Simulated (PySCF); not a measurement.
# C₂H₄ClGeN: core binding energies at several levels of theory, part 2 of 3

PySCF 2.14.0. Atoms count from 0. Earlier steps stand in the parts before.

## (6) Core-electron binding energies: PBE, X2C

What the job is given:

```
{"job": {"kind": "xps", "xc": "PBE"}, "charge": 0, "multiplicity": 1}
N     -0.980817     2.600123    -1.425694
C     -0.798492     1.459827    -1.338384
C     -0.526789     0.043476    -1.227018
Ge     1.406112    -0.341452    -1.292002
Cl     2.065777     0.224776    -3.261592
H     -0.932792    -0.346970    -0.279898
H     -1.007987    -0.500891    -2.054305
H      1.626286    -1.851255    -1.125485
H      2.170388     0.501798    -0.266652
```

Method: delta-SCF UKS PBE, pcX-2 on the ionised atom, pcseg-1 elsewhere, spin-free X2C.

The program printed:

```text
ground state, core basis on atom 0 (N), 138 functions
  cycle   1  E = -2688.15021746  |g| = 5.44e-01
  cycle   2  E = -2687.74030187  |g| = 1.37e+00
  cycle   3  E = -2688.20475248  |g| = 3.26e-01
  cycle   4  E = -2688.22929854  |g| = 4.78e-02
  cycle   5  E = -2688.22994492  |g| = 1.82e-02
  cycle   6  E = -2688.23004848  |g| = 5.06e-03
  cycle   7  E = -2688.23005372  |g| = 1.56e-03
  cycle   8  E = -2688.23005920  |g| = 4.28e-04
  E(ground) = -2688.23460544 Eh
hole in N 1s of atom 0
  cycle   1  E = -2672.67958042  |g| = 1.86e+00
  cycle   2  E = -2667.28293244  |g| = 3.04e+00
  cycle   3  E = -2672.50613293  |g| = 1.09e+00
  cycle   4  E = -2673.03132658  |g| = 9.31e-01
  cycle   5  E = -2673.30612005  |g| = 3.97e-01
  cycle   6  E = -2673.37324243  |g| = 7.15e-02
  cycle   7  E = -2673.37635973  |g| = 2.90e-02
  cycle   8  E = -2673.37687815  |g| = 1.36e-02
  cycle   9  E = -2673.37699261  |g| = 4.51e-03
  cycle  10  E = -2673.37700339  |g| = 1.59e-03
  cycle  11  E = -2673.37700500  |g| = 4.42e-04
  E(ion) = -2673.38156575 Eh   <S^2> = 0.7717   hole on atom = 1.000   binding energy = 404.172 eV
ground state, core basis on atom 1 (C), 138 functions
  cycle   1  E = -2688.22240199  |g| = 8.65e-02
  cycle   2  E = -2688.21685077  |g| = 1.67e-01
  cycle   3  E = -2688.22203905  |g| = 6.25e-02
  cycle   4  E = -2688.22289542  |g| = 7.32e-03
  cycle   5  E = -2688.22290747  |g| = 7.42e-04
  cycle   6  E = -2688.22291014  |g| = 3.69e-04
  E(ground) = -2688.22736111 Eh
hole in C 1s of atom 1
  cycle   1  E = -2676.96993134  |g| = 1.52e+00
  cycle   2  E = -2670.21519244  |g| = 2.97e+00
  cycle   3  E = -2672.94683894  |g| = 1.82e+00
  cycle   4  E = -2676.71897698  |g| = 1.28e+00
  cycle   5  E = -2676.72645718  |g| = 9.39e-01
  cycle   6  E = -2677.48351052  |g| = 1.99e-01
  cycle   7  E = -2677.49935798  |g| = 1.17e-01
  cycle   8  E = -2677.50767776  |g| = 4.01e-02
  cycle   9  E = -2677.50849841  |g| = 7.42e-03
  cycle  10  E = -2677.50852803  |g| = 3.51e-03
  cycle  11  E = -2677.50853579  |g| = 1.75e-03
  cycle  12  E = -2677.50853806  |g| = 6.58e-04
  cycle  13  E = -2677.50853789  |g| = 1.29e-04
  E(ion) = -2677.51303522 Eh   <S^2> = 0.7751   hole on atom = 1.000   binding energy = 291.552 eV
ground state, core basis on atom 2 (C), 138 functions
  cycle   1  E = -2688.21830425  |g| = 7.31e-02
  cycle   2  E = -2688.21816960  |g| = 3.01e-02
  cycle   3  E = -2688.21804803  |g| = 3.77e-02
  cycle   4  E = -2688.21835802  |g| = 1.19e-02
  cycle   5  E = -2688.21838872  |g| = 9.35e-04
  cycle   6  E = -2688.21838943  |g| = 2.33e-04
  E(ground) = -2688.22287251 Eh
hole in C 1s of atom 2
  cycle   1  E = -2676.94232608  |g| = 1.53e+00
  cycle   2  E = -2674.74264802  |g| = 2.67e+00
  cycle   3  E = -2676.94886570  |g| = 1.09e+00
  cycle   4  E = -2677.24971868  |g| = 7.56e-01
  cycle   5  E = -2677.49597325  |g| = 1.66e-01
  cycle   6  E = -2677.50778922  |g| = 7.63e-02
  cycle   7  E = -2677.51151112  |g| = 1.45e-02
  cycle   8  E = -2677.51162441  |g| = 4.38e-03
  cycle   9  E = -2677.51163457  |g| = 7.43e-04
  cycle  10  E = -2677.51163434  |g| = 2.94e-04
  E(ion) = -2677.51619972 Eh   <S^2> = 0.7608   hole on atom = 1.000   binding energy = 291.343 eV
ground state, core basis on atom 4 (Cl), 149 functions
  cycle   1  E = -2688.40383796  |g| = 4.13e-01
  cycle   2  E = -2688.40374960  |g| = 5.81e-02
  cycle   3  E = -2688.40277638  |g| = 7.96e-02
  cycle   4  E = -2688.40380888  |g| = 4.52e-02
  cycle   5  E = -2688.40424348  |g| = 9.48e-03
  cycle   6  E = -2688.40426512  |g| = 1.62e-03
  cycle   7  E = -2688.40426424  |g| = 1.91e-04
  E(ground) = -2688.40868305 Eh
hole in Cl 1s of atom 4
  cycle   1  E = -2583.35980355  |g| = 5.56e+00
  cycle   2  E = -2583.41088844  |g| = 2.46e+00
  cycle   3  E = -2583.95992634  |g| = 1.16e+00
  cycle   4  E = -2584.37188265  |g| = 7.27e-01
  cycle   5  E = -2584.46887330  |g| = 5.74e-01
  cycle   6  E = -2584.62089512  |g| = 6.63e-02
  cycle   7  E = -2584.62249896  |g| = 3.48e-02
  cycle   8  E = -2584.62312505  |g| = 4.38e-03
  cycle   9  E = -2584.62313651  |g| = 1.08e-03
  cycle  10  E = -2584.62313715  |g| = 2.21e-04
  E(ion) = -2584.62745044 Eh   <S^2> = 0.7509   hole on atom = 1.000   binding energy = 2824.031 eV
hole in Cl 2p of atom 4
  cycle   1  E = -2680.37816886  |g| = 1.67e+00
  cycle   2  E = -2680.16797853  |g| = 1.44e+00
  cycle   3  E = -2680.75592218  |g| = 4.07e-01
  cycle   4  E = -2680.77259286  |g| = 4.11e-01
  cycle   5  E = -2680.83279082  |g| = 1.81e-01
  cycle   6  E = -2680.84862439  |g| = 3.81e-02
  cycle   7  E = -2680.84933944  |g| = 6.23e-03
  cycle   8  E = -2680.84936212  |g| = 2.07e-03
  cycle   9  E = -2680.84936480  |g| = 5.25e-04
  cycle  10  E = -2680.84936329  |g| = 9.78e-05
  E(ion) = -2680.85360951 Eh   <S^2> = 0.7515   hole on atom = 1.001   binding energy = 205.584 eV
  2p3/2 = 204.893 eV   2p1/2 = 206.556 eV
```

Wall time 16 s (1 thread of Arm Neoverse V1, shared host); peak memory 0.47 GiB.

Binding energies by hole, beside the orbital energy of the ground state; the difference holds orbital relaxation and, for a density functional, its self-interaction error:

```
       hole  stands for                           environment  ΔSCF (eV; 2p as the shell's mean)  −ε (eV)   ⟨S²⟩
  N1s on N0          N0                      nitrile nitrogen                             404.17    380.7  0.772
  C1s on C1          C1                        nitrile carbon                             291.55    270.3  0.775
  C1s on C2          C2  sp3 CH2 bonded to Ge, α to a nitrile                             291.34    271.0  0.761
Cl1s on Cl4         Cl4                 chlorine bonded to Ge                            2824.03   2748.5  0.751
Cl2p on Cl4         Cl4                 chlorine bonded to Ge                             205.45    190.2  0.752
```

With the spin-orbit splitting: Cl4 2p3/2 204.89, 2p1/2 206.56 eV. The table gives each 2p level as the mean over the whole 2p shell (two parts 2p3/2, one part 2p1/2), which differs a little from the single hole in the log.

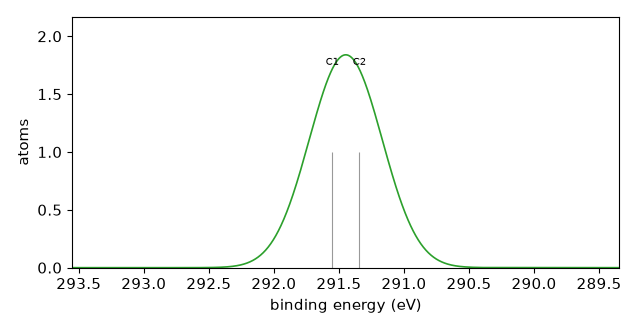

The C1s photoelectron lines, weighted by the number of atoms. Lines are broadened to a width of 0.60 eV (Gaussian).

## (7) Core-electron binding energies: HF, X2C

Same as in step 6 but for these lines:

```diff
@@ -1,2 +1,2 @@
-{"job": {"kind": "xps", "xc": "PBE"}, "charge": 0, "multiplicity": 1}
+{"job": {"kind": "xps", "xc": "HF"}, "charge": 0, "multiplicity": 1}
 N     -0.980817     2.600123    -1.425694
```

Level: delta-SCF UKS HF, pcX-2 on the ionised atom, pcseg-1 elsewhere, spin-free X2C.

The program printed:

```text
ground state, core basis on atom 0 (N), 138 functions
  cycle   1  E = -2685.52079374  |g| = 6.17e-01
  cycle   2  E = -2685.58298552  |g| = 5.43e-01
  cycle   3  E = -2685.64707783  |g| = 7.22e-02
  cycle   4  E = -2685.64907572  |g| = 2.78e-02
  cycle   5  E = -2685.64935085  |g| = 5.71e-03
  cycle   6  E = -2685.64936897  |g| = 2.22e-03
  cycle   7  E = -2685.64937071  |g| = 5.71e-04
  cycle   8  E = -2685.64937083  |g| = 1.27e-04
  E(ground) = -2685.64937083 Eh
hole in N 1s of atom 0
  cycle   1  E = -2670.06391970  |g| = 1.82e+00
  cycle   2  E = -2670.33944841  |g| = 1.21e+00
  cycle   3  E = -2670.74592291  |g| = 2.11e-01
  cycle   4  E = -2670.76295842  |g| = 5.52e-02
  cycle   5  E = -2670.76499791  |g| = 2.58e-02
  cycle   6  E = -2670.76684524  |g| = 1.95e-02
  cycle   7  E = -2670.76886980  |g| = 1.27e-02
  cycle   8  E = -2670.76980973  |g| = 3.90e-03
  cycle   9  E = -2670.76983128  |g| = 1.22e-03
  cycle  10  E = -2670.76983416  |g| = 5.59e-04
  cycle  11  E = -2670.76983499  |g| = 3.24e-04
  E(ion) = -2670.76983499 Eh   <S^2> = 0.9363   hole on atom = 1.000   binding energy = 404.893 eV
ground state, core basis on atom 1 (C), 138 functions
  cycle   1  E = -2685.64264771  |g| = 3.40e-02
  cycle   2  E = -2685.64274961  |g| = 1.98e-02
  cycle   3  E = -2685.64282373  |g| = 6.45e-03
  cycle   4  E = -2685.64283282  |g| = 3.98e-04
  E(ground) = -2685.64283282 Eh
hole in C 1s of atom 1
  cycle   1  E = -2674.35253830  |g| = 1.49e+00
  cycle   2  E = -2674.55083253  |g| = 9.83e-01
  cycle   3  E = -2674.84601971  |g| = 3.00e-01
  cycle   4  E = -2674.88041664  |g| = 6.32e-02
  cycle   5  E = -2674.88330329  |g| = 3.00e-02
  cycle   6  E = -2674.88534590  |g| = 2.88e-02
  cycle   7  E = -2674.88788541  |g| = 2.82e-02
  cycle   8  E = -2674.89277933  |g| = 2.64e-02
  cycle   9  E = -2674.88538354  |g| = 7.81e-02
  cycle  10  E = -2674.89904006  |g| = 1.84e-02
  cycle  11  E = -2674.90135786  |g| = 5.93e-03
  cycle  12  E = -2674.90158147  |g| = 6.96e-04
  cycle  13  E = -2674.90156593  |g| = 1.82e-03
  cycle  14  E = -2674.90158147  |g| = 4.11e-04
  E(ion) = -2674.90158147 Eh   <S^2> = 1.3399   hole on atom = 1.000   binding energy = 292.284 eV
ground state, core basis on atom 2 (C), 138 functions
  cycle   1  E = -2685.63901403  |g| = 2.90e-02
  cycle   2  E = -2685.63912818  |g| = 5.23e-03
  cycle   3  E = -2685.63913590  |g| = 2.10e-03
  cycle   4  E = -2685.63913714  |g| = 4.24e-04
  E(ground) = -2685.63913714 Eh
hole in C 1s of atom 2
  cycle   1  E = -2674.33442034  |g| = 1.50e+00
  cycle   2  E = -2674.65557189  |g| = 8.29e-01
  cycle   3  E = -2674.88585861  |g| = 1.74e-01
  cycle   4  E = -2674.89625166  |g| = 8.11e-02
  cycle   5  E = -2674.89923931  |g| = 1.73e-02
  cycle   6  E = -2674.89967304  |g| = 9.72e-03
  cycle   7  E = -2674.89989947  |g| = 4.29e-03
  cycle   8  E = -2674.89995175  |g| = 2.45e-03
  cycle   9  E = -2674.89997116  |g| = 2.17e-03
  cycle  10  E = -2674.89998953  |g| = 2.06e-03
  cycle  11  E = -2674.90003697  |g| = 1.80e-03
  cycle  12  E = -2674.90014218  |g| = 8.69e-04
  cycle  13  E = -2674.90016086  |g| = 4.11e-04
  E(ion) = -2674.90016086 Eh   <S^2> = 0.8082   hole on atom = 1.000   binding energy = 292.222 eV
ground state, core basis on atom 4 (Cl), 149 functions
  cycle   1  E = -2685.81994934  |g| = 1.16e-01
  cycle   2  E = -2685.82019186  |g| = 1.16e-02
  cycle   3  E = -2685.82020717  |g| = 5.27e-03
  cycle   4  E = -2685.82021285  |g| = 1.97e-03
  cycle   5  E = -2685.82021380  |g| = 4.80e-04
  E(ground) = -2685.82021380 Eh
hole in Cl 1s of atom 4
  cycle   1  E = -2580.61131970  |g| = 5.42e+00
  cycle   2  E = -2581.71747130  |g| = 1.15e+00
  cycle   3  E = -2581.83452202  |g| = 1.04e-01
  cycle   4  E = -2581.83649551  |g| = 1.35e-02
  cycle   5  E = -2581.83656825  |g| = 3.77e-03
  cycle   6  E = -2581.83657921  |g| = 2.08e-03
  cycle   7  E = -2581.83658217  |g| = 8.26e-04
  cycle   8  E = -2581.83658287  |g| = 2.87e-04
  E(ion) = -2581.83658287 Eh   <S^2> = 0.7527   hole on atom = 1.000   binding energy = 2829.539 eV
hole in Cl 2p of atom 4
  cycle   1  E = -2677.79278821  |g| = 1.63e+00
  cycle   2  E = -2678.20099248  |g| = 5.62e-01
  cycle   3  E = -2678.24924468  |g| = 2.83e-02
  cycle   4  E = -2678.24973883  |g| = 1.05e-02
  cycle   5  E = -2678.24982789  |g| = 5.65e-03
  cycle   6  E = -2678.24985598  |g| = 2.82e-03
  cycle   7  E = -2678.24986408  |g| = 9.61e-04
  cycle   8  E = -2678.24986530  |g| = 3.42e-04
  E(ion) = -2678.24986530 Eh   <S^2> = 0.7588   hole on atom = 1.001   binding energy = 206.000 eV
  2p3/2 = 205.444 eV   2p1/2 = 207.050 eV
```

Wall time 25 s (1 thread of Arm Neoverse V1, shared host); peak memory 0.54 GiB.

The holes in one table. −ε is the ground-state orbital energy:

```
       hole  stands for                           environment  ΔSCF (eV; 2p as the shell's mean)  −ε (eV)   ⟨S²⟩
  N1s on N0          N0                      nitrile nitrogen                  404.89 (doubtful)    424.1  0.936
  C1s on C1          C1                        nitrile carbon                  292.28 (doubtful)    307.2  1.340
  C1s on C2          C2  sp3 CH2 bonded to Ge, α to a nitrile                             292.22    307.6  0.808
Cl1s on Cl4         Cl4                 chlorine bonded to Ge                            2829.54   2862.9  0.753
Cl2p on Cl4         Cl4                 chlorine bonded to Ge                             205.98    218.4  0.759
```

Doubtful: the ion did not converge, its hole moved, or its ⟨S²⟩ is well above 0.75.

With the spin-orbit splitting: Cl4 2p3/2 205.44, 2p1/2 207.05 eV. The table gives each 2p level as the mean over the whole 2p shell (two parts 2p3/2, one part 2p1/2), which differs a little from the single hole in the log.

## (8) Core holes by ΔSCF: SCAN, X2C

Same as in step 7 but for these lines:

```diff
@@ -1,2 +1,2 @@
-{"job": {"kind": "xps", "xc": "HF"}, "charge": 0, "multiplicity": 1}
+{"job": {"kind": "xps", "basis": "pcX-1"}, "charge": 0, "multiplicity": 1}
 N     -0.980817     2.600123    -1.425694
```

With the program's defaults for keys left out, this is: delta-SCF UKS SCAN, pcX-1 on the ionised atom, pcseg-1 elsewhere, spin-free X2C.

The program printed:

```text
ground state, core basis on atom 0 (N), 117 functions
  cycle   1  E = -2688.73595440  |g| = 4.95e-01
  cycle   2  E = -2688.48690642  |g| = 1.11e+00
  cycle   3  E = -2688.78697091  |g| = 2.63e-01
  cycle   4  E = -2688.80311203  |g| = 3.87e-02
  cycle   5  E = -2688.80352587  |g| = 1.44e-02
  cycle   6  E = -2688.80357546  |g| = 5.12e-03
  cycle   7  E = -2688.80358148  |g| = 1.97e-03
  cycle   8  E = -2688.80358352  |g| = 3.92e-04
  E(ground) = -2688.94328828 Eh
hole in N 1s of atom 0
  cycle   1  E = -2673.21895407  |g| = 1.84e+00
  cycle   2  E = -2668.82672443  |g| = 2.82e+00
  cycle   3  E = -2673.26950778  |g| = 9.49e-01
  cycle   4  E = -2673.65202030  |g| = 8.05e-01
  cycle   5  E = -2673.86955025  |g| = 3.22e-01
  cycle   6  E = -2673.91369690  |g| = 5.12e-02
  cycle   7  E = -2673.91550500  |g| = 1.95e-02
  cycle   8  E = -2673.91584073  |g| = 8.52e-03
  cycle   9  E = -2673.91592015  |g| = 5.76e-03
  cycle  10  E = -2673.91596445  |g| = 3.19e-03
  cycle  11  E = -2673.91597342  |g| = 1.89e-03
  cycle  12  E = -2673.91597853  |g| = 5.54e-04
  cycle  13  E = -2673.91597918  |g| = 2.03e-04
  E(ion) = -2674.05548728 Eh   <S^2> = 0.8060   hole on atom = 1.000   binding energy = 405.118 eV
ground state, core basis on atom 1 (C), 117 functions
  cycle   1  E = -2688.79931109  |g| = 7.55e-02
  cycle   2  E = -2688.78939030  |g| = 2.22e-01
  cycle   3  E = -2688.80047579  |g| = 1.14e-02
  cycle   4  E = -2688.80049949  |g| = 5.24e-03
  cycle   5  E = -2688.80050999  |g| = 8.10e-04
  cycle   6  E = -2688.80051113  |g| = 2.52e-04
  E(ground) = -2688.94350551 Eh
hole in C 1s of atom 1
  cycle   1  E = -2677.51241215  |g| = 1.50e+00
  cycle   2  E = -2671.31412714  |g| = 2.76e+00
  cycle   3  E = -2673.59410798  |g| = 1.78e+00
  cycle   4  E = -2677.48321834  |g| = 1.09e+00
  cycle   5  E = -2678.01638308  |g| = 2.14e-01
  cycle   6  E = -2678.03365258  |g| = 1.78e-01
  cycle   7  E = -2678.05067066  |g| = 5.88e-02
  cycle   8  E = -2678.05229288  |g| = 1.70e-02
  cycle   9  E = -2678.05249979  |g| = 6.83e-03
  cycle  10  E = -2678.05257713  |g| = 3.33e-03
  cycle  11  E = -2678.05260813  |g| = 2.64e-03
  cycle  12  E = -2678.05262094  |g| = 1.26e-03
  cycle  13  E = -2678.05262293  |g| = 4.35e-04
  E(ion) = -2678.19358463 Eh   <S^2> = 0.8157   hole on atom = 1.000   binding energy = 292.520 eV
ground state, core basis on atom 2 (C), 117 functions
  cycle   1  E = -2688.80134551  |g| = 5.24e-02
  cycle   2  E = -2688.79913763  |g| = 1.11e-01
  cycle   3  E = -2688.80173504  |g| = 2.93e-02
  cycle   4  E = -2688.80193413  |g| = 4.64e-03
  cycle   5  E = -2688.80193756  |g| = 1.33e-03
  cycle   6  E = -2688.80193851  |g| = 2.04e-04
  E(ground) = -2688.94301569 Eh
hole in C 1s of atom 2
  cycle   1  E = -2677.48901128  |g| = 1.51e+00
  cycle   2  E = -2676.14095717  |g| = 2.20e+00
  cycle   3  E = -2677.64540492  |g| = 9.36e-01
  cycle   4  E = -2677.90366302  |g| = 5.83e-01
  cycle   5  E = -2678.05449230  |g| = 1.15e-01
  cycle   6  E = -2678.05979734  |g| = 5.03e-02
  cycle   7  E = -2678.06141755  |g| = 9.21e-03
  cycle   8  E = -2678.06148125  |g| = 3.52e-03
  cycle   9  E = -2678.06149322  |g| = 1.61e-03
  cycle  10  E = -2678.06150301  |g| = 9.07e-04
  cycle  11  E = -2678.06150378  |g| = 4.64e-04
  E(ion) = -2678.20113457 Eh   <S^2> = 0.7691   hole on atom = 1.000   binding energy = 292.301 eV
ground state, core basis on atom 4 (Cl), 129 functions
  cycle   1  E = -2688.98106008  |g| = 3.15e-01
  cycle   2  E = -2688.98087242  |g| = 5.29e-02
  cycle   3  E = -2688.97953451  |g| = 8.75e-02
  cycle   4  E = -2688.98123692  |g| = 3.23e-02
  cycle   5  E = -2688.98146057  |g| = 6.28e-03
  cycle   6  E = -2688.98147190  |g| = 7.14e-04
  cycle   7  E = -2688.98147534  |g| = 1.92e-04
  E(ground) = -2689.10732172 Eh
hole in Cl 1s of atom 4
  cycle   1  E = -2583.77638924  |g| = 5.47e+00
  cycle   2  E = -2584.40554437  |g| = 2.07e+00
  cycle   3  E = -2584.84645792  |g| = 6.40e-01
  cycle   4  E = -2584.97019999  |g| = 3.36e-01
  cycle   5  E = -2584.99349590  |g| = 2.57e-01
  cycle   6  E = -2585.02340547  |g| = 4.33e-02
  cycle   7  E = -2585.02409504  |g| = 2.21e-02
  cycle   8  E = -2585.02435748  |g| = 3.80e-03
  cycle   9  E = -2585.02436075  |g| = 1.06e-03
  cycle  10  E = -2585.02436367  |g| = 2.39e-04
  E(ion) = -2585.15914886 Eh   <S^2> = 0.7522   hole on atom = 1.000   binding energy = 2828.574 eV
hole in Cl 2p of atom 4
  cycle   1  E = -2680.91108010  |g| = 1.70e+00
  cycle   2  E = -2681.01950150  |g| = 1.16e+00
  cycle   3  E = -2681.35273795  |g| = 2.06e-01
  cycle   4  E = -2681.35285819  |g| = 2.24e-01
  cycle   5  E = -2681.37221420  |g| = 9.23e-02
  cycle   6  E = -2681.37637704  |g| = 1.79e-02
  cycle   7  E = -2681.37654655  |g| = 3.40e-03
  cycle   8  E = -2681.37655504  |g| = 9.32e-04
  cycle   9  E = -2681.37655531  |g| = 3.00e-04
  E(ion) = -2681.51249651 Eh   <S^2> = 0.7518   hole on atom = 1.001   binding energy = 206.666 eV
  2p3/2 = 206.069 eV   2p1/2 = 207.711 eV
```

It took 21 s on 1 thread of Arm Neoverse V1, shared host; peak memory 0.41 GiB.

The holes in one table. −ε is the ground-state orbital energy:

```
       hole  stands for                           environment  ΔSCF (eV; 2p as the shell's mean)  −ε (eV)   ⟨S²⟩
  N1s on N0          N0                      nitrile nitrogen                             405.12    385.9  0.806
  C1s on C1          C1                        nitrile carbon                             292.52    274.8  0.816
  C1s on C2          C2  sp3 CH2 bonded to Ge, α to a nitrile                             292.30    275.5  0.769
Cl1s on Cl4         Cl4                 chlorine bonded to Ge                            2828.57   2763.8  0.752
Cl2p on Cl4         Cl4                 chlorine bonded to Ge                             206.62    193.6  0.752
```

With the spin-orbit splitting: Cl4 2p3/2 206.07, 2p1/2 207.71 eV. The table gives each 2p level as the mean over the whole 2p shell (two parts 2p3/2, one part 2p1/2), which differs a little from the single hole in the log.

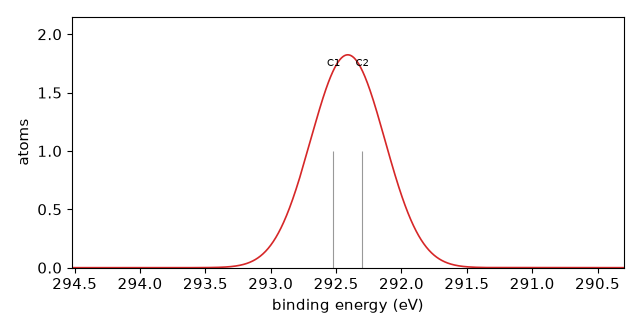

The C1s photoelectron lines, weighted by the number of atoms. Lines are broadened to a width of 0.60 eV (Gaussian).

[end of part 2 of 3]
